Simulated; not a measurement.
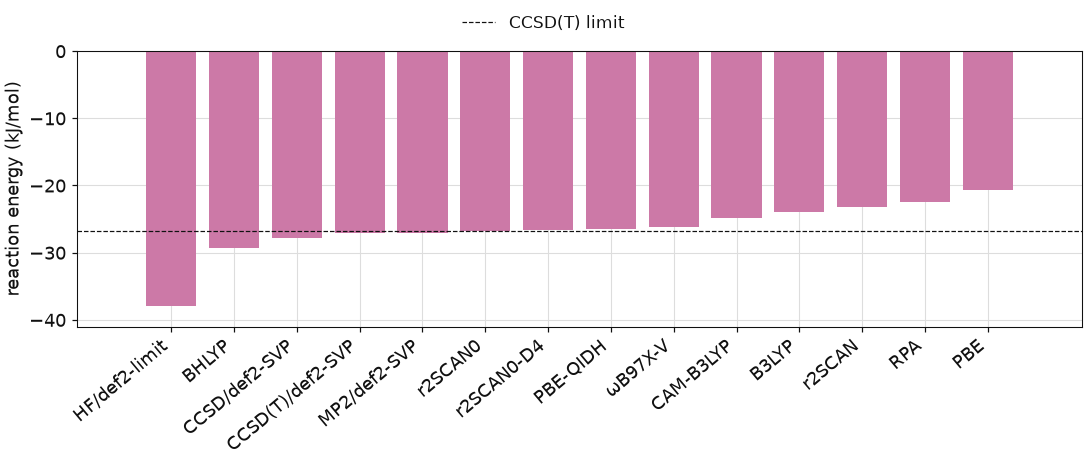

Electronic reaction energy of ZnNH₃S ([NH2][Zn][SH]) + SnH₂SClF ([F][SnH]([SH])[Cl]) → ZnH₂S₂ ([SH][Zn][SH]) + SnNH₃ClF ([NH2][SnH]([F])[Cl]) (SMILES in brackets) at several levels (functionals in def2-TZVPP unless a basis is named), isolated molecules at PBE0-D4 triple-zeta geometries, minima by their frequencies, no zero-point or thermal terms. The line is frozen-core CCSD(T) at the basis limit (MP2 extrapolated from triple and quadruple zeta, plus CCSD(T) less MP2 in a smaller set). Choice of cores on heavy atoms: Zn/Cu 3s3p. PBE-QIDH and RPA hold a correlation term that converges slowly with the basis, so part of the distance to the limit is basis error. No dispersion term is added to BHLYP, r2SCAN0, PBE-QIDH, CAM-B3LYP, B3LYP, r2SCAN and PBE. The distance of CCSD/def2-SVP, CCSD(T)/def2-SVP and MP2/def2-SVP to the limit includes basis error. Core potentials past Kr.

Which level comes closest to the line (CCSD(T) limit), and which misses most?

Answer. Closest r2SCAN0 (−26.8 kJ/mol) and r2SCAN0-D4 (−26.7 kJ/mol), against −26.8 kJ/mol; farthest HF/def2-limit (−38.0 kJ/mol).

What do zero-point energy and temperature add?

Answer. Zero-point change 0.9 kJ/mol; at 298.15 K and 1 bar the CCSD(T) limit plus thermal terms gives an enthalpy of reaction of −26.2 and a free energy of −24.6 kJ/mol (harmonic PBE0-D4 modes, ideal gas).

Note: no scalar relativity up to krypton; outer-core shells are correlated without core-valence functions, which makes the correlated values less sure; spin-orbit coupling is left out, and with Sn it can shift these values.
